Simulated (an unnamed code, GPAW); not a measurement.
# Geometry or basis: what sets the conductance of hydroquinonedithiol between two Pd chains

Aim: the conductance of hydroquinonedithiol between two Pd chains after relaxation, and whether geometry, basis or functional moves it most.

Calculated with GPAW 26.7.0 and the unnamed code; unnamed-code plane waves; relaxation of the junction with the lead ends held; PAW set soft_1, in the first sound run; inputs show where later runs differ.

**1. Set-up**

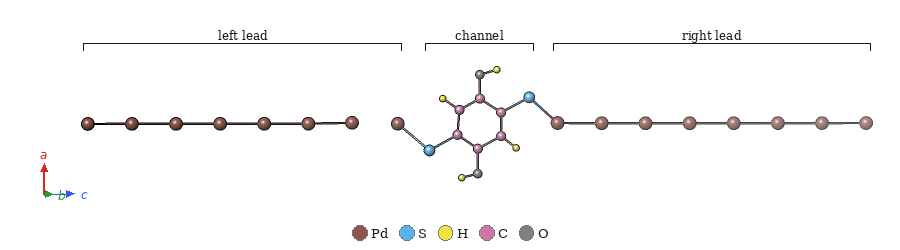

The cell as given, from the side, with the c axis across the page (palladium brown, sulfur blue, hydrogen yellow, carbon pink, oxygen grey).

The cell holds 30 atoms: 16 Pd, 2 S, 4 H, 6 C and 2 O. Its edges and angles: a = 12.546 Å, b = 9.000 Å, c = 46.610 Å, α = 90.0°, β = 90.0°, γ = 90.0°. Regions: left lead, 8 atoms (8 Pd); channel, 14 atoms (2 S, 4 H, 6 C and 2 O); right lead, 8 atoms (8 Pd). Vacuum lies along a and b. The structure is stacked along c, and the current runs across the ab planes.

**2. Relaxing the atoms**

Transmission follows bond lengths closely, so the atoms between the held lead ends are relaxed first, from a slightly shaken start that lets symmetry break.

The input, input.yaml:

```yaml
crystal:
  lattice:
    - [12.5456868881, 0.0, 0.0]
    - [0.0, 9.0, 0.0]
    - [0.0, 0.0, 46.6102152016]
  atoms:
    - { symbol: Pd, position: [0.5, 0.5, 0.0268181555] }
    - { symbol: Pd, position: [0.5, 0.5, 0.0804544666] }
    - { symbol: Pd, position: [0.5, 0.5, 0.1340907776] }
    - { symbol: Pd, position: [0.5, 0.5, 0.1877270886] }
    - { symbol: Pd, position: [0.5, 0.5, 0.2413633997] }
    - { symbol: Pd, position: [0.5, 0.5, 0.2949997107] }
    - { symbol: Pd, position: [0.5037653765, 0.5024776113, 0.3480117666] }
    - { symbol: Pd, position: [0.4994930422, 0.4990442336, 0.40379287] }
    - { symbol: S, position: [0.3806372866, 0.5867024269, 0.4392614263] }
    - { symbol: H, position: [0.6113469502, 0.5830037536, 0.4556550046] }
    - { symbol: C, position: [0.4501196419, 0.581734768, 0.4734911639] }
    - { symbol: C, position: [0.5608605841, 0.5861405268, 0.4758004494] }
    - { symbol: H, position: [0.2588419534, 0.5840831191, 0.4786513385] }
    - { symbol: O, position: [0.276933572, 0.5837622622, 0.4981581134] }
    - { symbol: C, position: [0.3880934366, 0.5767783435, 0.4984831116] }
    - { symbol: C, position: [0.6111552458, 0.5802790959, 0.5007868041] }
    - { symbol: O, position: [0.7177549732, 0.5822287901, 0.5007586527] }
    - { symbol: H, position: [0.7396668769, 0.5811241225, 0.5215318741] }
    - { symbol: C, position: [0.4441445606, 0.5825871178, 0.5266449593] }
    - { symbol: C, position: [0.5493946309, 0.5775865591, 0.5267453258] }
    - { symbol: H, position: [0.3912976203, 0.5842682047, 0.544846674] }
    - { symbol: S, position: [0.6163487704, 0.5850776458, 0.5607604673] }
    - { symbol: Pd, position: [0.5016741031, 0.5014954649, 0.5978896793] }
    - { symbol: Pd, position: [0.5005287124, 0.4975907904, 0.6517122028] }
    - { symbol: Pd, position: [0.5, 0.5, 0.7050002893] }
    - { symbol: Pd, position: [0.5, 0.5, 0.7586366003] }
    - { symbol: Pd, position: [0.5, 0.5, 0.8122729114] }
    - { symbol: Pd, position: [0.5, 0.5, 0.8659092224] }
    - { symbol: Pd, position: [0.5, 0.5, 0.9195455334] }
    - { symbol: Pd, position: [0.5, 0.5, 0.9731818445] }
kpoints:
  mp_grid: { grid: [1, 1, 2] }
hamiltonian:
  xc: pbe
  pseudopotentials: { kind: paw, paw: { folder: soft_1 } }
scf:
  occupations: { method: fermi_dirac, width: 0.1 }
relax:
  f_tol: 0.03
  max_steps: 80
  constraints: [{ sites: [0, 1, 2, 3, 4, 5, 24, 25, 26, 27, 28, 29] }]
```

The run is started by

```
> dft run input.yaml --threads 4 --pin off --max-ram 8192MiB --backend cpu --events-out ev --progress --plain --runs-dir out
```

Numbers of over 12 decimals in the logs are rounded to 6 here.

Log:

```text
Engine: dft, aarch64-unknown-linux-gnu
Pseudopotentials: kind: paw
Pseudopotential: Pd, paw, valence charge 18, recommended cutoff 420 eV (normal), soft_1/Pd.paw
Pseudopotential: S, paw, valence charge 6, recommended cutoff 420 eV (normal), soft_1/S.paw
Pseudopotential: H, paw, valence charge 1, recommended cutoff 420 eV (normal), soft_1/H.paw
Pseudopotential: C, paw, valence charge 4, recommended cutoff 420 eV (normal), soft_1/C.paw
Pseudopotential: O, paw, valence charge 6, recommended cutoff 420 eV (normal), soft_1/O.paw
Functional definition: PBE
  parameter kappa = 0.804
  parameter beta = 0.066725
  exchange = pbe_x(kappa = kappa, mu = beta*pi^2/3)
  correlation = pbe_c(beta = beta)
Crystal: 30 atoms, lattice volume = 5262.814 Å³
Basis set: ecut = 420 eV, 102749 PW (Γ), exchange–correlation on 180×128×640 points (8 copies of the dense FFT grid, shifted against one another)
Bands: 204, of which v1, the nominal top of the filled ones, is band 170 counted from 1 (169 counted from 0)
Symmetry: 1 space group operations
Space group: P1 (ITA 1), of the structure as read, at distance tolerance 1.7e-4 Å
k-points: 2
Non-local potential: Pd, projectors of the file, l = 0: 2, l = 1: 2, l = 2: 2, l = 3: 1
Non-local potential: S, projectors of the file, l = 0: 2, l = 1: 2, l = 2: 1
Non-local potential: H, projectors of the file, l = 0: 2, l = 1: 1
Non-local potential: C, projectors of the file, l = 0: 2, l = 1: 2, l = 2: 1
Non-local potential: O, projectors of the file, l = 0: 2, l = 1: 2, l = 2: 1
PAW form: soft (Blöchl's): semilocal exchange-correlation on the pseudo side does not see the compensation charge
PAW one-centre angular grid: Pd, 590 points (default); XC on 64 Gauss nodes
PAW one-centre angular grid: S, 110 points (default); XC on 64 Gauss nodes
PAW one-centre angular grid: H, 110 points (default); XC on 64 Gauss nodes
PAW one-centre angular grid: C, 110 points (default); XC on 64 Gauss nodes
PAW one-centre angular grid: O, 110 points (default); XC on 64 Gauss nodes
Initial density: superposition of atomic densities (neutral atoms: chi_scale 0, normalization atom)
Initial wavefunctions: pseudopotential atomic-orbital guess
Functional: x = pbe(κ = 0.804, μ = 0.219515), c = pbe(β = 0.066725)
SCF iter   1: F=—  HF=-116066.300099 eV  |F-HF|=—  |Δ(HF+E_count)|=         —  Δρ=5.08e-2  dr2=3.97e2  ethr=3.10e-3  ⟨swp⟩=14.0  Hψ=2242  notcnv=0
preconditioner: auto → LDOS  [metal: Δε(μ)=0.153 eV  Ē_g=4.597 eV  σ=0.100 eV  W_gap=0.34  n_scr=478 (ndim 8)  ℏωp=7.2 eV  f_vac=0.822  D(μ)=32.52/eV (n_scr^D=108)  β→1.0]
SCF iter   2: F=—  HF=-116094.190807 eV  |F-HF|=—  |Δ(HF+E_count)|=    2.79e1  Δρ=6.84e-2  dr2=1.41e3  ethr=3.10e-3  ⟨swp⟩=15.5  Hψ=2337  notcnv=0  defer=2  recentre
SCF iter   3: F=—  HF=-116037.932018 eV  |F-HF|=—  |Δ(HF+E_count)|=    5.63e1  Δρ=2.00e-2  dr2=4.87e1  ethr=3.10e-3  ⟨swp⟩=4.5  Hψ=1273  notcnv=0  defer=35
SCF iter   4: F=—  HF=-116035.351240 eV  |F-HF|=—  |Δ(HF+E_count)|=    2.58e0  Δρ=9.94e-3  dr2=1.32e1  ethr=3.10e-3  ⟨swp⟩=4.5  Hψ=772  notcnv=0  defer=20
SCF iter   5: F=—  HF=-116033.859907 eV  |F-HF|=—  |Δ(HF+E_count)|=    1.49e0  Δρ=5.92e-3  dr2=5.50e0  ethr=3.10e-3  ⟨swp⟩=3.5  Hψ=736  notcnv=0  defer=25
SCF iter   6: F=—  HF=-116033.421352 eV  |F-HF|=—  |Δ(HF+E_count)|=   4.39e-1  Δρ=3.90e-3  dr2=2.20e0  ethr=1.62e-3  ⟨swp⟩=3.0  Hψ=718  notcnv=0  defer=25
SCF iter   7: F=—  HF=-116033.251439 eV  |F-HF|=—  |Δ(HF+E_count)|=   1.70e-1  Δρ=2.00e-3  dr2=9.98e-1  ethr=6.48e-4  ⟨swp⟩=4.0  Hψ=1123  notcnv=0  defer=28
SCF iter   8: F=—  HF=-116033.247053 eV  |F-HF|=—  |Δ(HF+E_count)|=   4.39e-3  Δρ=9.63e-4  dr2=1.88e-1  ethr=2.94e-4  ⟨swp⟩=2.0  Hψ=699  notcnv=0  defer=28
SCF iter   9: F=—  HF=-116033.233932 eV  |F-HF|=—  |Δ(HF+E_count)|=   1.31e-2  Δρ=5.47e-4  dr2=3.49e-2  ethr=5.52e-5  ⟨swp⟩=2.0  Hψ=536  notcnv=0  defer=28
SCF iter  10: F=—  HF=-116033.231318 eV  |F-HF|=—  |Δ(HF+E_count)|=   2.61e-3  Δρ=3.24e-4  dr2=2.50e-2  ethr=1.03e-5  ⟨swp⟩=2.5  Hψ=590  notcnv=0  defer=28
SCF iter  11: F=—  HF=-116033.230315 eV  |F-HF|=—  |Δ(HF+E_count)|=   1.00e-3  Δρ=1.52e-4  dr2=2.76e-3  ethr=7.36e-6  ⟨swp⟩=1.5  Hψ=471  notcnv=0  defer=27
SCF iter  12: F=—  HF=-116033.231653 eV  |F-HF|=—  |Δ(HF+E_count)|=   1.34e-3  Δρ=9.40e-5  dr2=9.08e-4  ethr=8.13e-7  ⟨swp⟩=2.0  Hψ=479  notcnv=0  defer=27
SCF iter  13: F=—  HF=-116033.231665 eV  |F-HF|=—  |Δ(HF+E_count)|=   1.17e-5  Δρ=4.35e-5  dr2=2.99e-4  ethr=2.67e-7  ⟨swp⟩=2.0  Hψ=470  notcnv=0  defer=27
SCF iter  14: F=—  HF=-116033.231689 eV  |F-HF|=—  |Δ(HF+E_count)|=   2.43e-5  Δρ=2.10e-5  dr2=4.39e-5  ethr=8.80e-8  ⟨swp⟩=2.0  Hψ=397  notcnv=0  defer=27
SCF iter  15: F=-116033.231693 eV  HF=-116033.231695 eV  |F-HF|=2.57e-6  |Δ(HF+E_count)|=   6.35e-6  Δρ=9.82e-6  dr2=9.25e-6  ethr=6.62e-9  ⟨swp⟩=4.0  Hψ=1193  notcnv=0
SCF 1 converged in 15 iterations: F = -116033.231693 eV  dr2 = 9.25e-6
  greatest PAW one-centre occupation: 1.000 electrons in one spin orbital (limit 2), on the Pd atom at site 7 (counted from 0), in its partial waves of l = 0
relax step   1: F+E_penalty+E_count = -116033.23169269 eV  Δ(F+E_penalty+E_count) = +0.000e0 eV  max|allowed force component| = 5.012e0 eV/Å  Δτ_max = 0.0000 Å  (15 SCF iters, dr2 threshold 2.25e-5 eV, accepted)
Initial density: handed on by an earlier stage of this run
Initial wavefunctions: those handed on with the density
iter 1 solved again at ethr=3.46e-4 eV; its pass at ethr=3.10e-3 eV (dr2=1.18e0 eV) is discarded
SCF iter   1: F=—  HF=-116034.165217 eV  |F-HF|=—  |Δ(HF+E_count)|=         —  Δρ=5.89e-3  dr2=1.16e0  ethr=3.46e-4  ⟨swp⟩=1.0  Hψ=1652  notcnv=0  defer=28
preconditioner: auto → LDOS  [metal: Δε(μ)=0.022 eV  Ē_g=5.399 eV  σ=0.100 eV  W_gap=0.05  n_scr=478 (ndim 8)  ℏωp=7.4 eV  f_vac=0.816  D(μ)=51.29/eV (n_scr^D=204)  β→1.0]
SCF iter   2: F=—  HF=-116034.067137 eV  |F-HF|=—  |Δ(HF+E_count)|=   9.81e-2  Δρ=1.93e-3  dr2=2.58e-1  ethr=3.42e-4  ⟨swp⟩=3.0  Hψ=856  notcnv=0  defer=28
SCF iter   3: F=—  HF=-116033.996322 eV  |F-HF|=—  |Δ(HF+E_count)|=   7.08e-2  Δρ=6.47e-4  dr2=3.21e-2  ethr=7.60e-5  ⟨swp⟩=3.0  Hψ=655  notcnv=0  defer=28
SCF iter   4: F=—  HF=-116033.991090 eV  |F-HF|=—  |Δ(HF+E_count)|=   5.23e-3  Δρ=1.99e-4  dr2=3.41e-3  ethr=9.43e-6  ⟨swp⟩=3.0  Hψ=790  notcnv=0  defer=27
SCF iter   5: F=—  HF=-116033.990813 eV  |F-HF|=—  |Δ(HF+E_count)|=   2.77e-4  Δρ=6.93e-5  dr2=6.01e-4  ethr=1.00e-6  ⟨swp⟩=2.0  Hψ=557  notcnv=0  defer=27
SCF iter   6: F=—  HF=-116033.990907 eV  |F-HF|=—  |Δ(HF+E_count)|=   9.42e-5  Δρ=4.06e-5  dr2=1.79e-4  ethr=1.77e-7  ⟨swp⟩=2.0  Hψ=384  notcnv=0  defer=27
[...]
relax step   7: F+E_penalty+E_count = -116034.48933129 eV  Δ(F+E_penalty+E_count) = +1.063e-3 eV  max|allowed force component| = 3.296e-1 eV/Å  Δτ_max = 0.1125 Å  (7 SCF iters, dr2 threshold 6.07e-6 eV, rejected (line search))
relax step   8: F+E_penalty+E_count = -116034.49824240 eV  Δ(F+E_penalty+E_count) = -7.848e-3 eV  max|allowed force component| = 5.457e-2 eV/Å  Δτ_max = 0.0562 Å  (9 SCF iters, accepted)
relax step   9: F+E_penalty+E_count = -116034.50341583 eV  Δ(F+E_penalty+E_count) = -5.173e-3 eV  max|allowed force component| = 1.858e-2 eV/Å  Δτ_max = 0.0914 Å  (10 SCF iters, accepted)
relax step  10: F+E_penalty+E_count = -116034.50450066 eV  Δ(F+E_penalty+E_count) = -1.085e-3 eV  max|allowed force component| = 1.519e-2 eV/Å  Δτ_max = 0.0472 Å  (10 SCF iters, accepted)
relax step  11: F+E_penalty+E_count = -116034.50586028 eV  Δ(F+E_penalty+E_count) = -1.360e-3 eV  max|allowed force component| = 1.984e-2 eV/Å  Δτ_max = 0.0840 Å  (11 SCF iters, accepted)
relax step  12: F+E_penalty+E_count = -116034.50731611 eV  Δ(F+E_penalty+E_count) = -1.456e-3 eV  max|allowed force component| = 4.636e-2 eV/Å  Δτ_max = 0.1385 Å  (12 SCF iters, accepted)
relax step  13: F+E_penalty+E_count = -116034.50821053 eV  Δ(F+E_penalty+E_count) = -8.944e-4 eV  max|allowed force component| = 3.634e-2 eV/Å  Δτ_max = 0.0953 Å  (9 SCF iters, dr2 threshold 2.15e-6 eV, accepted)
relax step  14: F+E_penalty+E_count = -116034.50887367 eV  Δ(F+E_penalty+E_count) = -6.631e-4 eV  max|allowed force component| = 4.179e-2 eV/Å  Δτ_max = 0.0733 Å  (10 SCF iters, accepted)
relax step  15: F+E_penalty+E_count = -116034.50925495 eV  Δ(F+E_penalty+E_count) = -3.813e-4 eV  max|allowed force component| = 1.366e-2 eV/Å  Δτ_max = 0.0484 Å  (8 SCF iters, dr2 threshold 1.07e-6 eV, accepted)
iter 1 solved again at ethr=1.07e-10 eV; its pass at ethr=3.10e-3 eV (dr2=3.63e-7 eV) is discarded
SCF iter   1: F=—  HF=-116034.508930 eV  |F-HF|=—  |Δ(HF+E_count)|=         —  Δρ=1.94e-6  dr2=3.62e-7  ethr=1.07e-10  ⟨swp⟩=1.0  Hψ=956  notcnv=0  defer=25
preconditioner: auto → LDOS  [metal: Δε(μ)=0.012 eV  Ē_g=5.406 eV  σ=0.100 eV  W_gap=0.03  n_scr=478 (ndim 8)  ℏωp=7.4 eV  f_vac=0.816  D(μ)=51.46/eV (n_scr^D=204)  β→1.0]
SCF iter   2: F=—  HF=-116034.509255 eV  |F-HF|=—  |Δ(HF+E_count)|=   3.25e-4  Δρ=1.54e-6  dr2=1.92e-7  ethr=1.07e-10  ⟨swp⟩=2.0  Hψ=709  notcnv=0  defer=25
SCF iter   3: F=—  HF=-116034.509255 eV  |F-HF|=—  |Δ(HF+E_count)|=   1.81e-8  Δρ=1.03e-6  dr2=1.05e-7  ethr=5.64e-11  ⟨swp⟩=2.0  Hψ=534  notcnv=0  defer=25
SCF iter   4: F=-116034.509255 eV  HF=-116034.509255 eV  |F-HF|=8.15e-10  |Δ(HF+E_count)|=   3.11e-8  Δρ=5.62e-7  dr2=3.24e-8  ethr=2.94e-11  ⟨swp⟩=4.0  Hψ=1022  notcnv=0
smearing: bands 169 to 170 share 1.972 electrons (they would hold 2.000 with every lower band full and every higher one empty; bands counted from 0; each is filled to between 0.4788 and 0.5213 of a full level; at each k-point the levels lie within 1.6e-2 eV, against a smearing width of 0.1000 eV). The entropy term TS of this state is 1.6418 eV
SCF 16 converged in 4 iterations: F = -116034.509255 eV  dr2 = 3.24e-8
relax step  16: F+E_penalty+E_count = -116034.50925523 eV  Δ(F+E_penalty+E_count) = -2.852e-7 eV  max|allowed force component| = 1.369e-2 eV/Å  Δτ_max = 0.0000 Å  (4 SCF iters, accepted)
SCF converged after 4 iterations
Free energy (F): -116034.509255 eV
Harris-Foulkes:  -116034.509255 eV  (|F-HF|=8.15e-10)
Internal energy: -116032.867483 eV  (E = F + TS)
E sigma→0 (E₀):  -116033.688369 eV
Entropy (-TS):   -1.641772 eV (-54.726 meV/atom)
Fermi energy:    -3.841241 eV
--- Per-component energies (eV) ---
  E_band       = -9307.409647
  E_kinetic    = 8333.059201
  E_local      = -122689.665942  (includes V_loc(G=0)·N_el)
  E_nonlocal   = 6290.415217
  E_hartree    = 54639.760367
  E_xc         = -2800.981384
  E_vxc        = -3466.446359  (∫ρ·V_xc dr)
  E_paw        = -63161.608339  (= ΣΔE_a)
  E_vpaw       = -7054.296741  (= ΣTr[D̂ρ^β])
  E_aug_tail   = 0.001338  (compensation charges beyond the density's cutoff)
  E_ewald      = 3356.152060
  E_smearing   = -1.641772  (= −TS)
  E_closure    = 0.000000  (closes the sum)
  Σ components = -116034.509255   (vs F -116034.509255, Δ=0.00e0)
--- Forces (eV/Å), atoms counted from 1 ---
  atom   1  Pd    -0.00002942    -0.00025699    -0.00948609
  atom   2  Pd    -0.00231612     0.00050714     0.00089884
  atom   3  Pd    -0.00114757     0.00034738     0.02944912
  atom   4  Pd    -0.00796604     0.00304173    -0.04834206
  atom   5  Pd    -0.03370942     0.00830729     0.11463104
  atom   6  Pd     0.05336462    -0.01046654    -0.04234913
  atom   7  Pd     0.00580228    -0.00160669    -0.01369249
  atom   8  Pd    -0.00019326     0.00292762    -0.00249964
  atom   9  S     -0.00032439    -0.00052805     0.01256403
  atom  10  H     -0.00176778     0.00149554     0.00011898
  atom  11  C     -0.00658141    -0.00578760    -0.01033096
  atom  12  C      0.00141788     0.00068238     0.00162418
  atom  13  H      0.00419644    -0.00030953    -0.00123241
  atom  14  O      0.00031147    -0.00000564     0.00197721
  atom  15  C     -0.00460380     0.00179310    -0.00157711
  atom  16  C      0.00661650    -0.00122538    -0.00498334
  atom  17  O     -0.00044077    -0.00044232    -0.00075783
  atom  18  H     -0.00225221    -0.00019748     0.00198359
  atom  19  C      0.00192477    -0.00093139     0.00115352
  atom  20  C      0.00160580     0.00224394     0.00745795
  atom  21  H     -0.00023455     0.00032128    -0.00067794
  atom  22  S      0.00072577    -0.00098662    -0.01019918
  atom  23  Pd    -0.00045780     0.00336940     0.00251264
  atom  24  Pd    -0.00432907    -0.00301394     0.01038022
  atom  25  Pd    -0.05448148    -0.01462148     0.04937076
  atom  26  Pd     0.03315908     0.01032062    -0.11497698
  atom  27  Pd     0.00813822     0.00398444     0.04721652
  atom  28  Pd     0.00123350     0.00050868    -0.02880271
  atom  29  Pd     0.00227806     0.00071728    -0.00098169
  atom  30  Pd     0.00005801    -0.00019581     0.00953960
  max |Σ_I F_I| component: 1.14e-5 eV/Å
--- Relaxed structure (16 steps of the walk, 15 accepted, 0 SCFs on fresh bases) ---
  F+E_penalty+E_count = -116034.50925523 eV   max|allowed force component| = 1.369e-2 eV/Å
  atoms:
    - { symbol: Pd, position: [0.5, 0.5, 0.0268181555] }
    - { symbol: Pd, position: [0.5, 0.5, 0.0804544666] }
    - { symbol: Pd, position: [0.5, 0.5, 0.1340907776] }
    - { symbol: Pd, position: [0.5, 0.5, 0.1877270886] }
    - { symbol: Pd, position: [0.5, 0.5, 0.2413633997] }
    - { symbol: Pd, position: [0.5, 0.5, 0.2949997107] }
    - { symbol: Pd, position: [0.443118, 0.518855, 0.346478] }
    - { symbol: Pd, position: [0.523117, 0.503674, 0.397856] }
    - { symbol: S, position: [0.418425, 0.511152, 0.436159] }
    - { symbol: H, position: [0.639374, 0.509144, 0.461655] }
    - { symbol: C, position: [0.469647, 0.510642, 0.470412] }
    - { symbol: C, position: [0.578127, 0.509579, 0.478228] }
    - { symbol: H, position: [0.279242, 0.512497, 0.466381] }
    - { symbol: O, position: [0.286016, 0.512462, 0.487494] }
    - { symbol: C, position: [0.390911, 0.511241, 0.493521] }
    - { symbol: C, position: [0.609128, 0.509134, 0.506750] }
    - { symbol: O, position: [0.714030, 0.508366, 0.512773] }
    - { symbol: H, position: [0.720795, 0.507736, 0.533885] }
    - { symbol: C, position: [0.421917, 0.510441, 0.522042] }
    - { symbol: C, position: [0.530404, 0.509279, 0.529857] }
    - { symbol: H, position: [0.360698, 0.510738, 0.538622] }
    - { symbol: S, position: [0.581646, 0.507726, 0.564104] }
    - { symbol: Pd, position: [0.476844, 0.501202, 0.602380] }
    - { symbol: Pd, position: [0.556796, 0.523957, 0.653629] }
    - { symbol: Pd, position: [0.5, 0.5, 0.705000] }
    - { symbol: Pd, position: [0.5, 0.5, 0.7586366003] }
    - { symbol: Pd, position: [0.5, 0.5, 0.8122729114] }
    - { symbol: Pd, position: [0.5, 0.5, 0.8659092224] }
    - { symbol: Pd, position: [0.5, 0.5, 0.919546] }
    - { symbol: Pd, position: [0.5, 0.5, 0.9731818445] }
```

It took 10 min on 4 threads of Arm Neoverse V2, shared host; peak memory 6.1 GiB.

Step by step:

```tsv
step	energy less that of the first step (eV)	largest force component (eV/Å)
1	0.0000	5.0118
2	-0.7592	2.4786
3	-1.0693	0.6451
4	-1.1662	0.3136
5	-1.2244	0.1918
6	-1.2587	0.1275
7	-1.2576	0.3296
8	-1.2665	0.0546
9	-1.2717	0.0186
10	-1.2728	0.0152
11	-1.2742	0.0198
12	-1.2756	0.0464
13	-1.2765	0.0363
14	-1.2772	0.0418
15	-1.2776	0.0137
16	-1.2776	0.0137
```

Relaxation step 7 was tried and not accepted.

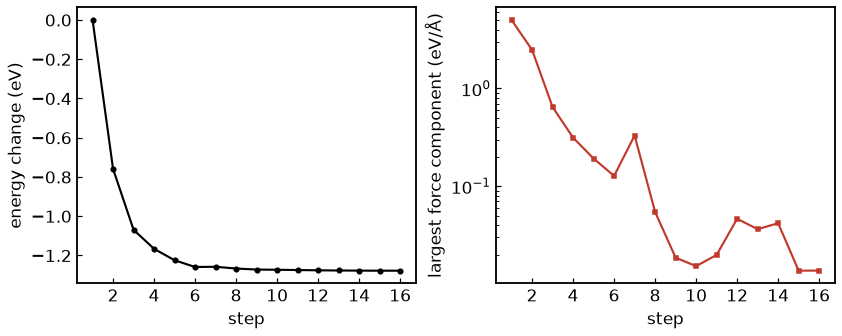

Energy and largest force along the relaxation.

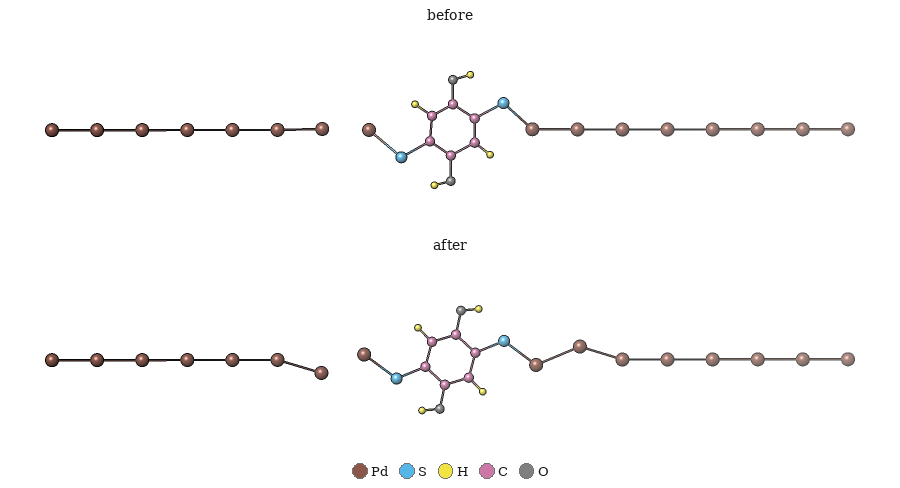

The structure before and after the relaxation, drawn at the same scale.

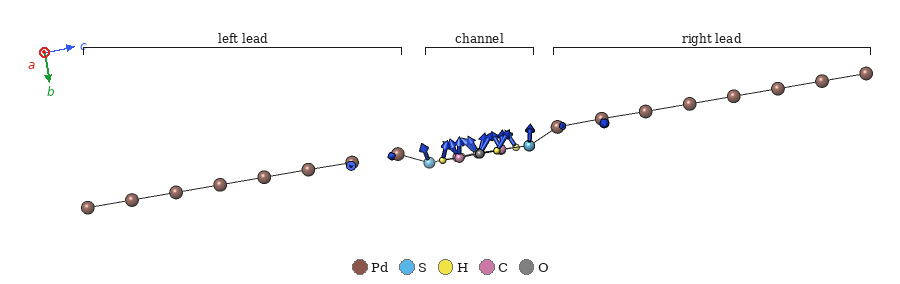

Displacements in the relaxation, exaggerated; the longest in the cell stands for 0.91 Å.

The atoms that moved most (Å):

```tsv
atom	dx	dy	dz	length
H18	-0.237	-0.660	0.576	0.908
H13	0.256	-0.644	-0.572	0.899
O17	-0.047	-0.665	0.560	0.870
S9	0.474	-0.680	-0.145	0.841
S22	-0.435	-0.696	0.156	0.836
O14	0.114	-0.642	-0.497	0.820
H21	-0.384	-0.662	-0.290	0.818
H10	0.352	-0.665	0.280	0.802
```

Numbers from this step:

```
free energy         : -116034.5093 eV
smearing term TS    : 1.642 eV
symmetry operations : 1
```

The relaxation lowered the energy of the cell by 1.28 eV.

(Part 1 of 4 ends here.)

[Logs are printed without paths, hosts, clocks, repeated set-up lines and the standing remarks that a program may print on its own settings, such as how far it seeks lower states.]

[Hosts, paths, dates, database ids (printed as entryN), source tags and the programs' standing remarks are cut or masked in the printed files.]
